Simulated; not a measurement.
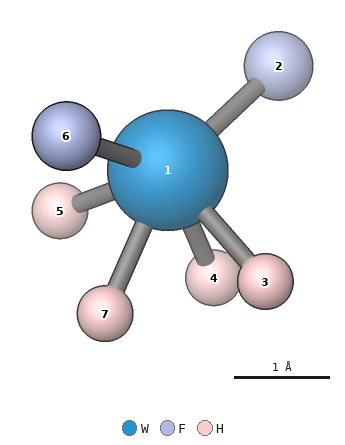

*The structure as given in the input (ball-and-stick view, seen at a tilt; atoms are numbered from 1 in the order of the input). Sticks mark near contacts.*

**Molecular dynamics of WH4F2 (part 1 of 4)**

WH4F2, computed with RHF/def2-SVP.

It belongs to a series of runs on one base structure; here: dynamics from the start. Figures and captions count atoms from 1; the log counts them from 0 in places.

### Input
```yaml
crystal:
  periodic: [false, false, false]
  atoms:
    - { symbol: W, position_ang: [0.0, -0.317373, 0.317373] }
    - { symbol: F, position_ang: [0.0, 0.354861, 2.084294] }
    - { symbol: H, position_ang: [1.423572, 0.28318, -0.28318] }
    - { symbol: H, position_ang: [0.0, 1.298592, -0.051854] }
    - { symbol: H, position_ang: [-1.423572, 0.28318, -0.28318] }
    - { symbol: F, position_ang: [0.0, -2.084294, -0.354861] }
    - { symbol: H, position_ang: [0.0, 0.051854, -1.298592] }
basis:
  gaussian: { orbitals: def2-SVP }
hamiltonian:
  xc: hf
md:
  timestep: 1.0
  n_steps: 250
  ensemble: nvt_nose_hoover
  temperature: 1000.0
  initial_velocities: maxwell_boltzmann
  seed: 125721
  nose_hoover: { tau: 20.0, chain_length: 5 }
  masses: [{ species: H, mass: 3.016 }]
```

Machine: 1 thread of INTEL XEON PLATINUM @ 2.10GHz (Emerald Rapids), 24 GiB of memory available, shared host.

Run as:
```bash
dft run input.yaml --threads 1 --pin off --max-ram 2048MiB --backend cpu --events-out ev --progress --plain --runs-dir out
```

### What the program printed
```
Engine: dft, x86_64-unknown-linux-gnu
Functional definition: HF
  exchange = exact_x
  correlation = 0
848 factors; integrals over basis functions are off by at most 4.0e-4 eV
mean field evaluation 1: about -7271.1713 eV, gradient 4.5e1 eV
mean field evaluation 2: about -7271.3395 eV, gradient 4.6e1 eV
mean field evaluation 4: about -7275.5220 eV, gradient 2.4e0 eV
mean field evaluation 8: about -7275.5657 eV, gradient 1.9e-1 eV
mean field -7275.56600933 eV, -267.3721192870 hartree, gradient 2.7e-5 eV, S^2 0.000000; 0 other end points of the search recorded, 0 dependent functions left out
the calculation of the forces begins
reference -7275.56600933 eV, -267.3721192870 hartree; 18, 18 occupied and 62, 62 virtual orbitals, 848 factors
md step     0: t =     0.00 fs  T =  1000.0 K  F+E_penalty+E_count = -7275.56600933 eV  E_kin = 0.646300 eV  conserved = -7274.91970933 eV  (44 SCF iters)
these checks for a lower state are left out or cut short: starts, cluster_reference, orbital_swaps, neighbouring_geometries, increment
848 factors; integrals over basis functions are off by at most 4.6e-4 eV
mean field evaluation 16: about -7275.3127 eV, gradient 1.0e1 eV
mean field -7275.56032927 eV, -267.3719105487 hartree, gradient 1.0e-5 eV, S^2 0.000000; 0 other end points of the search recorded, 0 dependent functions left out
the calculation of the forces begins
reference -7275.56032927 eV, -267.3719105487 hartree; 18, 18 occupied and 62, 62 virtual orbitals, 848 factors
md step     1: t =     1.00 fs  T =   991.3 K  F+E_penalty+E_count = -7275.56032927 eV  E_kin = 0.640664 eV  conserved = -7274.91966893 eV  (43 SCF iters)
[... from here on the SCF iterations and repeated set-up lines of each step are left out, up to the last step ...]
md step     2: t =     2.00 fs  T =   966.1 K  F+E_penalty+E_count = -7275.54390166 eV  E_kin = 0.624388 eV  conserved = -7274.91955499 eV  (44 SCF iters)
md step     3: t =     3.00 fs  T =   927.2 K  F+E_penalty+E_count = -7275.51844272 eV  E_kin = 0.599243 eV  conserved = -7274.91938569 eV  (46 SCF iters)
md step     4: t =     4.00 fs  T =   878.6 K  F+E_penalty+E_count = -7275.48649105 eV  E_kin = 0.567844 eV  conserved = -7274.91918749 eV  (47 SCF iters)
md step     5: t =     5.00 fs  T =   825.0 K  F+E_penalty+E_count = -7275.45099919 eV  E_kin = 0.533226 eV  conserved = -7274.91898901 eV  (49 SCF iters)
md step     6: t =     6.00 fs  T =   771.1 K  F+E_penalty+E_count = -7275.41489470 eV  E_kin = 0.498387 eV  conserved = -7274.91881566 eV  (49 SCF iters)
md step     7: t =     7.00 fs  T =   720.9 K  F+E_penalty+E_count = -7275.38069564 eV  E_kin = 0.465910 eV  conserved = -7274.91868536 eV  (50 SCF iters)
md step     8: t =     8.00 fs  T =   677.2 K  F+E_penalty+E_count = -7275.35024078 eV  E_kin = 0.437686 eV  conserved = -7274.91860669 eV  (49 SCF iters)
md step     9: t =     9.00 fs  T =   641.8 K  F+E_penalty+E_count = -7275.32456328 eV  E_kin = 0.414803 eV  conserved = -7274.91857926 eV  (49 SCF iters)
md step    10: t =    10.00 fs  T =   615.1 K  F+E_penalty+E_count = -7275.30390683 eV  E_kin = 0.397566 eV  conserved = -7274.91859446 eV  (50 SCF iters)
md step    11: t =    11.00 fs  T =   596.7 K  F+E_penalty+E_count = -7275.28786605 eV  E_kin = 0.385646 eV  conserved = -7274.91863771 eV  (50 SCF iters)
md step    12: t =    12.00 fs  T =   585.3 K  F+E_penalty+E_count = -7275.27561673 eV  E_kin = 0.378306 eV  conserved = -7274.91869101 eV  (49 SCF iters)
md step    13: t =    13.00 fs  T =   579.7 K  F+E_penalty+E_count = -7275.26619682 eV  E_kin = 0.374686 eV  conserved = -7274.91873620 eV  (49 SCF iters)
md step    14: t =    14.00 fs  T =   578.8 K  F+E_penalty+E_count = -7275.25879344 eV  E_kin = 0.374080 eV  conserved = -7274.91875725 eV  (49 SCF iters)
md step    15: t =    15.00 fs  T =   582.1 K  F+E_penalty+E_count = -7275.25299448 eV  E_kin = 0.376189 eV  conserved = -7274.91874348 eV  (49 SCF iters)
md step    16: t =    16.00 fs  T =   590.0 K  F+E_penalty+E_count = -7275.24896100 eV  E_kin = 0.381306 eV  conserved = -7274.91869192 eV  (50 SCF iters)
md step    17: t =    17.00 fs  T =   604.0 K  F+E_penalty+E_count = -7275.24748479 eV  E_kin = 0.390378 eV  conserved = -7274.91860875 eV  (50 SCF iters)
md step    18: t =    18.00 fs  T =   626.6 K  F+E_penalty+E_count = -7275.24990827 eV  E_kin = 0.404960 eV  conserved = -7274.91850920 eV  (49 SCF iters)
md step    19: t =    19.00 fs  T =   660.7 K  F+E_penalty+E_count = -7275.25790650 eV  E_kin = 0.427020 eV  conserved = -7274.91841580 eV  (51 SCF iters)
md step    20: t =    20.00 fs  T =   709.6 K  F+E_penalty+E_count = -7275.27315663 eV  E_kin = 0.458629 eV  conserved = -7274.91835449 eV  (52 SCF iters)
md step    21: t =    21.00 fs  T =   776.1 K  F+E_penalty+E_count = -7275.29694469 eV  E_kin = 0.501577 eV  conserved = -7274.91835213 eV  (52 SCF iters)
md step    22: t =    22.00 fs  T =   861.7 K  F+E_penalty+E_count = -7275.32975455 eV  E_kin = 0.556924 eV  conserved = -7274.91843409 eV  (51 SCF iters)
md step    23: t =    23.00 fs  T =   966.3 K  F+E_penalty+E_count = -7275.37086380 eV  E_kin = 0.624517 eV  conserved = -7274.91862581 eV  (55 SCF iters)
md step    24: t =    24.00 fs  T =  1086.9 K  F+E_penalty+E_count = -7275.41793653 eV  E_kin = 0.702452 eV  conserved = -7274.91895075 eV  (50 SCF iters)
md step    25: t =    25.00 fs  T =  1217.0 K  F+E_penalty+E_count = -7275.46666146 eV  E_kin = 0.786559 eV  conserved = -7274.91940895 eV  (55 SCF iters)
md step    26: t =    26.00 fs  T =  1346.6 K  F+E_penalty+E_count = -7275.51078612 eV  E_kin = 0.870323 eV  conserved = -7274.91991389 eV  (53 SCF iters)
md step    27: t =    27.00 fs  T =  1464.1 K  F+E_penalty+E_count = -7275.54349924 eV  E_kin = 0.946279 eV  conserved = -7274.92020425 eV  (54 SCF iters)
md step    28: t =    28.00 fs  T =  1562.7 K  F+E_penalty+E_count = -7275.56132253 eV  E_kin = 1.009977 eV  conserved = -7274.91989782 eV  (54 SCF iters)
md step    29: t =    29.00 fs  T =  1648.1 K  F+E_penalty+E_count = -7275.56934220 eV  E_kin = 1.065141 eV  conserved = -7274.91895409 eV  (53 SCF iters)
md step    30: t =    30.00 fs  T =  1738.1 K  F+E_penalty+E_count = -7275.58102395 eV  E_kin = 1.123340 eV  conserved = -7274.91820542 eV  (57 SCF iters)
md step    31: t =    31.00 fs  T =  1845.3 K  F+E_penalty+E_count = -7275.60613612 eV  E_kin = 1.192589 eV  conserved = -7274.91865557 eV  (57 SCF iters)
md step    32: t =    32.00 fs  T =  1956.9 K  F+E_penalty+E_count = -7275.63715633 eV  E_kin = 1.264762 eV  conserved = -7274.91994184 eV  (57 SCF iters)
md step    33: t =    33.00 fs  T =  2042.1 K  F+E_penalty+E_count = -7275.65423516 eV  E_kin = 1.319800 eV  conserved = -7274.92071840 eV  (57 SCF iters)
md step    34: t =    34.00 fs  T =  2078.5 K  F+E_penalty+E_count = -7275.64419244 eV  E_kin = 1.343366 eV  conserved = -7274.92035540 eV  (57 SCF iters)
md step    35: t =    35.00 fs  T =  2069.6 K  F+E_penalty+E_count = -7275.61080428 eV  E_kin = 1.337577 eV  conserved = -7274.91924334 eV  (57 SCF iters)
md step    36: t =    36.00 fs  T =  2038.4 K  F+E_penalty+E_count = -7275.57013823 eV  E_kin = 1.317442 eV  conserved = -7274.91805475 eV  (83 SCF iters)
md step    37: t =    37.00 fs  T =  2012.7 K  F+E_penalty+E_count = -7275.54031772 eV  E_kin = 1.300810 eV  conserved = -7274.91730326 eV  (59 SCF iters)
md step    38: t =    38.00 fs  T =  2010.3 K  F+E_penalty+E_count = -7275.53292005 eV  E_kin = 1.299262 eV  conserved = -7274.91731898 eV  (58 SCF iters)
md step    39: t =    39.00 fs  T =  2030.1 K  F+E_penalty+E_count = -7275.54737357 eV  E_kin = 1.312075 eV  conserved = -7274.91826617 eV  (74 SCF iters)
md step    40: t =    40.00 fs  T =  2048.9 K  F+E_penalty+E_count = -7275.56877850 eV  E_kin = 1.324229 eV  conserved = -7274.91991486 eV  (59 SCF iters)
md step    41: t =    41.00 fs  T =  2030.3 K  F+E_penalty+E_count = -7275.57281056 eV  E_kin = 1.312176 eV  conserved = -7274.92118401 eV  (60 SCF iters)
md step    42: t =    42.00 fs  T =  1952.5 K  F+E_penalty+E_count = -7275.54337025 eV  E_kin = 1.261911 eV  conserved = -7274.92033950 eV  (61 SCF iters)
md step    43: t =    43.00 fs  T =  1841.8 K  F+E_penalty+E_count = -7275.49634553 eV  E_kin = 1.190349 eV  conserved = -7274.91746145 eV  (74 SCF iters)
md step    44: t =    44.00 fs  T =  1758.5 K  F+E_penalty+E_count = -7275.47358741 eV  E_kin = 1.136506 eV  conserved = -7274.91630174 eV  (67 SCF iters)
md step    45: t =    45.00 fs  T =  1723.6 K  F+E_penalty+E_count = -7275.49058937 eV  E_kin = 1.113961 eV  conserved = -7274.91870599 eV  (70 SCF iters)
md step    46: t =    46.00 fs  T =  1690.3 K  F+E_penalty+E_count = -7275.51384572 eV  E_kin = 1.092453 eV  conserved = -7274.92110847 eV  (70 SCF iters)
md step    47: t =    47.00 fs  T =  1610.6 K  F+E_penalty+E_count = -7275.50898810 eV  E_kin = 1.040918 eV  conserved = -7274.92102768 eV  (72 SCF iters)
md step    48: t =    48.00 fs  T =  1488.2 K  F+E_penalty+E_count = -7275.47741252 eV  E_kin = 0.961809 eV  conserved = -7274.91945022 eV  (69 SCF iters)
md step    49: t =    49.00 fs  T =  1362.1 K  F+E_penalty+E_count = -7275.44389359 eV  E_kin = 0.880307 eV  conserved = -7274.91797418 eV  (74 SCF iters)
md step    50: t =    50.00 fs  T =  1268.6 K  F+E_penalty+E_count = -7275.43186238 eV  E_kin = 0.819883 eV  conserved = -7274.91740705 eV  (69 SCF iters)
md step    51: t =    51.00 fs  T =  1220.2 K  F+E_penalty+E_count = -7275.44990148 eV  E_kin = 0.788600 eV  conserved = -7274.91794542 eV  (78 SCF iters)
md step    52: t =    52.00 fs  T =  1202.2 K  F+E_penalty+E_count = -7275.48897460 eV  E_kin = 0.776993 eV  conserved = -7274.91939173 eV  (76 SCF iters)
md step    53: t =    53.00 fs  T =  1182.1 K  F+E_penalty+E_count = -7275.52712534 eV  E_kin = 0.764015 eV  conserved = -7274.92099160 eV  (77 SCF iters)
md step    54: t =    54.00 fs  T =  1130.9 K  F+E_penalty+E_count = -7275.54276851 eV  E_kin = 0.730922 eV  conserved = -7274.92136362 eV  (79 SCF iters)
md step    55: t =    55.00 fs  T =  1051.3 K  F+E_penalty+E_count = -7275.53477780 eV  E_kin = 0.679467 eV  conserved = -7274.91969368 eV  (78 SCF iters)
md step    56: t =    56.00 fs  T =   984.0 K  F+E_penalty+E_count = -7275.53020561 eV  E_kin = 0.635950 eV  conserved = -7274.91779236 eV  (77 SCF iters)
md step    57: t =    57.00 fs  T =   965.2 K  F+E_penalty+E_count = -7275.55591699 eV  E_kin = 0.623802 eV  conserved = -7274.91838240 eV  (76 SCF iters)
md step    58: t =    58.00 fs  T =   980.9 K  F+E_penalty+E_count = -7275.60315917 eV  E_kin = 0.633932 eV  conserved = -7274.92054461 eV  (78 SCF iters)
md step    59: t =    59.00 fs  T =   987.6 K  F+E_penalty+E_count = -7275.64136594 eV  E_kin = 0.638276 eV  conserved = -7274.92153631 eV  (74 SCF iters)
md step    60: t =    60.00 fs  T =   965.3 K  F+E_penalty+E_count = -7275.65634907 eV  E_kin = 0.623893 eV  conserved = -7274.92085066 eV  (151 SCF iters)
md step    61: t =    61.00 fs  T =   929.9 K  F+E_penalty+E_count = -7275.65881187 eV  E_kin = 0.600974 eV  conserved = -7274.91962741 eV  (78 SCF iters)
md step    62: t =    62.00 fs  T =   909.5 K  F+E_penalty+E_count = -7275.66814404 eV  E_kin = 0.587805 eV  conserved = -7274.91881382 eV  (77 SCF iters)
md step    63: t =    63.00 fs  T =   922.1 K  F+E_penalty+E_count = -7275.69710486 eV  E_kin = 0.595938 eV  conserved = -7274.91883560 eV  (80 SCF iters)
md step    64: t =    64.00 fs  T =   965.5 K  F+E_penalty+E_count = -7275.74518029 eV  E_kin = 0.623989 eV  conserved = -7274.91967404 eV  (78 SCF iters)
md step    65: t =    65.00 fs  T =  1019.3 K  F+E_penalty+E_count = -7275.79935686 eV  E_kin = 0.658790 eV  conserved = -7274.92090063 eV  (79 SCF iters)
md step    66: t =    66.00 fs  T =  1057.0 K  F+E_penalty+E_count = -7275.84166558 eV  E_kin = 0.683147 eV  conserved = -7274.92160016 eV  (78 SCF iters)
md step    67: t =    67.00 fs  T =  1066.8 K  F+E_penalty+E_count = -7275.86341216 eV  E_kin = 0.689446 eV  conserved = -7274.92085645 eV  (77 SCF iters)
md step    68: t =    68.00 fs  T =  1067.5 K  F+E_penalty+E_count = -7275.87726666 eV  E_kin = 0.689944 eV  conserved = -7274.91918435 eV  (79 SCF iters)
md step    69: t =    69.00 fs  T =  1093.4 K  F+E_penalty+E_count = -7275.90769129 eV  E_kin = 0.706693 eV  conserved = -7274.91872124 eV  (76 SCF iters)
md step    70: t =    70.00 fs  T =  1152.5 K  F+E_penalty+E_count = -7275.96108986 eV  E_kin = 0.744844 eV  conserved = -7274.92014191 eV  (78 SCF iters)
md step    71: t =    71.00 fs  T =  1215.5 K  F+E_penalty+E_count = -7276.01722959 eV  E_kin = 0.785589 eV  conserved = -7274.92152624 eV  (71 SCF iters)
md step    72: t =    72.00 fs  T =  1252.8 K  F+E_penalty+E_count = -7276.05564977 eV  E_kin = 0.809677 eV  conserved = -7274.92150205 eV  (74 SCF iters)
md step    73: t =    73.00 fs  T =  1263.4 K  F+E_penalty+E_count = -7276.07615078 eV  E_kin = 0.816543 eV  conserved = -7274.92052564 eV  (74 SCF iters)
md step    74: t =    74.00 fs  T =  1268.7 K  F+E_penalty+E_count = -7276.09341259 eV  E_kin = 0.819950 eV  conserved = -7274.91957644 eV  (74 SCF iters)
md step    75: t =    75.00 fs  T =  1290.3 K  F+E_penalty+E_count = -7276.12222506 eV  E_kin = 0.833925 eV  conserved = -7274.91925390 eV  (73 SCF iters)
md step    76: t =    76.00 fs  T =  1335.3 K  F+E_penalty+E_count = -7276.16766304 eV  E_kin = 0.862995 eV  conserved = -7274.91971449 eV  (73 SCF iters)
md step    77: t =    77.00 fs  T =  1392.1 K  F+E_penalty+E_count = -7276.22252642 eV  E_kin = 0.899703 eV  conserved = -7274.92074271 eV  (75 SCF iters)
md step    78: t =    78.00 fs  T =  1437.2 K  F+E_penalty+E_count = -7276.27128286 eV  E_kin = 0.928837 eV  conserved = -7274.92169729 eV  (76 SCF iters)
md step    79: t =    79.00 fs  T =  1451.3 K  F+E_penalty+E_count = -7276.30061286 eV  E_kin = 0.938003 eV  conserved = -7274.92167039 eV  (73 SCF iters)
md step    80: t =    80.00 fs  T =  1438.7 K  F+E_penalty+E_count = -7276.31260603 eV  E_kin = 0.929831 eV  conserved = -7274.92042257 eV  (72 SCF iters)
md step    81: t =    81.00 fs  T =  1426.8 K  F+E_penalty+E_count = -7276.32628734 eV  E_kin = 0.922156 eV  conserved = -7274.91937643 eV  (70 SCF iters)
md step    82: t =    82.00 fs  T =  1436.5 K  F+E_penalty+E_count = -7276.35668053 eV  E_kin = 0.928406 eV  conserved = -7274.91999723 eV  (72 SCF iters)
md step    83: t =    83.00 fs  T =  1454.9 K  F+E_penalty+E_count = -7276.39499536 eV  E_kin = 0.940314 eV  conserved = -7274.92146450 eV  (73 SCF iters)
md step    84: t =    84.00 fs  T =  1452.2 K  F+E_penalty+E_count = -7276.42018741 eV  E_kin = 0.938573 eV  conserved = -7274.92207013 eV  (76 SCF iters)
md step    85: t =    85.00 fs  T =  1415.9 K  F+E_penalty+E_count = -7276.42330960 eV  E_kin = 0.915072 eV  conserved = -7274.92152079 eV  (75 SCF iters)
md step    86: t =    86.00 fs  T =  1358.8 K  F+E_penalty+E_count = -7276.41279739 eV  E_kin = 0.878220 eV  conserved = -7274.92058176 eV  (76 SCF iters)
md step    87: t =    87.00 fs  T =  1303.6 K  F+E_penalty+E_count = -7276.40339897 eV  E_kin = 0.842545 eV  conserved = -7274.91997790 eV  (75 SCF iters)
md step    88: t =    88.00 fs  T =  1264.8 K  F+E_penalty+E_count = -7276.40472636 eV  E_kin = 0.817447 eV  conserved = -7274.92002764 eV  (64 SCF iters)
md step    89: t =    89.00 fs  T =  1241.1 K  F+E_penalty+E_count = -7276.41606378 eV  E_kin = 0.802124 eV  conserved = -7274.92068926 eV  (79 SCF iters)
md step    90: t =    90.00 fs  T =  1217.6 K  F+E_penalty+E_count = -7276.42739686 eV  E_kin = 0.786926 eV  conserved = -7274.92156590 eV  (64 SCF iters)
md step    91: t =    91.00 fs  T =  1176.5 K  F+E_penalty+E_count = -7276.42623308 eV  E_kin = 0.760379 eV  conserved = -7274.92193659 eV  (74 SCF iters)
md step    92: t =    92.00 fs  T =  1113.5 K  F+E_penalty+E_count = -7276.40860485 eV  E_kin = 0.719636 eV  conserved = -7274.92125639 eV  (74 SCF iters)
md step    93: t =    93.00 fs  T =  1046.0 K  F+E_penalty+E_count = -7276.38594943 eV  E_kin = 0.676047 eV  conserved = -7274.92008244 eV  (63 SCF iters)
md step    94: t =    94.00 fs  T =   998.9 K  F+E_penalty+E_count = -7276.37565759 eV  E_kin = 0.645571 eV  conserved = -7274.91985030 eV  (80 SCF iters)
md step    95: t =    95.00 fs  T =   976.0 K  F+E_penalty+E_count = -7276.38095229 eV  E_kin = 0.630779 eV  conserved = -7274.92085113 eV  (61 SCF iters)
md step    96: t =    96.00 fs  T =   956.7 K  F+E_penalty+E_count = -7276.38745215 eV  E_kin = 0.618342 eV  conserved = -7274.92178475 eV  (75 SCF iters)
md step    97: t =    97.00 fs  T =   921.5 K  F+E_penalty+E_count = -7276.38143828 eV  E_kin = 0.595565 eV  conserved = -7274.92174529 eV  (73 SCF iters)
md step    98: t =    98.00 fs  T =   871.0 K  F+E_penalty+E_count = -7276.36336399 eV  E_kin = 0.562917 eV  conserved = -7274.92101679 eV  (62 SCF iters)
md step    99: t =    99.00 fs  T =   821.5 K  F+E_penalty+E_count = -7276.34429954 eV  E_kin = 0.530924 eV  conserved = -7274.92028890 eV  (59 SCF iters)
md step   100: t =   100.00 fs  T =   789.5 K  F+E_penalty+E_count = -7276.33549453 eV  E_kin = 0.510225 eV  conserved = -7274.92002616 eV  (61 SCF iters)
md step   101: t =   101.00 fs  T =   780.4 K  F+E_penalty+E_count = -7276.34096317 eV  E_kin = 0.504385 eV  conserved = -7274.92035125 eV  (72 SCF iters)
md step   102: t =   102.00 fs  T =   786.3 K  F+E_penalty+E_count = -7276.35558782 eV  E_kin = 0.508175 eV  conserved = -7274.92107021 eV  (73 SCF iters)
md step   103: t =   103.00 fs  T =   790.9 K  F+E_penalty+E_count = -7276.36854615 eV  E_kin = 0.511152 eV  conserved = -7274.92167161 eV  (77 SCF iters)
md step   104: t =   104.00 fs  T =   782.3 K  F+E_penalty+E_count = -7276.37149393 eV  E_kin = 0.505631 eV  conserved = -7274.92153805 eV  (74 SCF iters)
md step   105: t =   105.00 fs  T =   765.4 K  F+E_penalty+E_count = -7276.36738655 eV  E_kin = 0.494691 eV  conserved = -7274.92063883 eV  (78 SCF iters)
md step   106: t =   106.00 fs  T =   759.6 K  F+E_penalty+E_count = -7276.36984077 eV  E_kin = 0.490913 eV  conserved = -7274.91997986 eV  (62 SCF iters)
md step   107: t =   107.00 fs  T =   777.7 K  F+E_penalty+E_count = -7276.38829978 eV  E_kin = 0.502652 eV  conserved = -7274.92046854 eV  (74 SCF iters)
md step   108: t =   108.00 fs  T =   809.5 K  F+E_penalty+E_count = -7276.41564646 eV  E_kin = 0.523181 eV  conserved = -7274.92152107 eV  (78 SCF iters)
md step   109: t =   109.00 fs  T =   832.6 K  F+E_penalty+E_count = -7276.43639297 eV  E_kin = 0.538091 eV  conserved = -7274.92198148 eV  (63 SCF iters)
md step   110: t =   110.00 fs  T =   836.2 K  F+E_penalty+E_count = -7276.44327900 eV  E_kin = 0.540418 eV  conserved = -7274.92159826 eV  (77 SCF iters)
md step   111: t =   111.00 fs  T =   828.0 K  F+E_penalty+E_count = -7276.44170694 eV  E_kin = 0.535109 eV  conserved = -7274.92089602 eV  (64 SCF iters)
md step   112: t =   112.00 fs  T =   823.6 K  F+E_penalty+E_count = -7276.44232856 eV  E_kin = 0.532274 eV  conserved = -7274.92043760 eV  (72 SCF iters)
md step   113: t =   113.00 fs  T =   833.5 K  F+E_penalty+E_count = -7276.45226044 eV  E_kin = 0.538705 eV  conserved = -7274.92049834 eV  (72 SCF iters)
md step   114: t =   114.00 fs  T =   856.3 K  F+E_penalty+E_count = -7276.47056749 eV  E_kin = 0.553421 eV  conserved = -7274.92104268 eV  (73 SCF iters)
md step   115: t =   115.00 fs  T =   879.4 K  F+E_penalty+E_count = -7276.48891626 eV  E_kin = 0.568364 eV  conserved = -7274.92172338 eV  (70 SCF iters)
md step   116: t =   116.00 fs  T =   888.2 K  F+E_penalty+E_count = -7276.49728224 eV  E_kin = 0.574071 eV  conserved = -7274.92195195 eV  (62 SCF iters)
md step   117: t =   117.00 fs  T =   879.2 K  F+E_penalty+E_count = -7276.49292351 eV  E_kin = 0.568206 eV  conserved = -7274.92134232 eV  (62 SCF iters)
md step   118: t =   118.00 fs  T =   866.3 K  F+E_penalty+E_count = -7276.48540749 eV  E_kin = 0.559863 eV  conserved = -7274.92040965 eV  (70 SCF iters)
md step   119: t =   119.00 fs  T =   868.9 K  F+E_penalty+E_count = -7276.48837387 eV  E_kin = 0.561558 eV  conserved = -7274.92028738 eV  (72 SCF iters)
md step   120: t =   120.00 fs  T =   889.3 K  F+E_penalty+E_count = -7276.50351466 eV  E_kin = 0.574775 eV  conserved = -7274.92115094 eV  (71 SCF iters)
md step   121: t =   121.00 fs  T =   909.6 K  F+E_penalty+E_count = -7276.51820086 eV  E_kin = 0.587895 eV  conserved = -7274.92194019 eV  (68 SCF iters)
```

Time and hardware: the run behind this (7 atoms in its input) took 4.6 min of wall time on one thread of Intel Xeon Platinum 8581C (Emerald Rapids). The machine was shared, and the program was a development build.
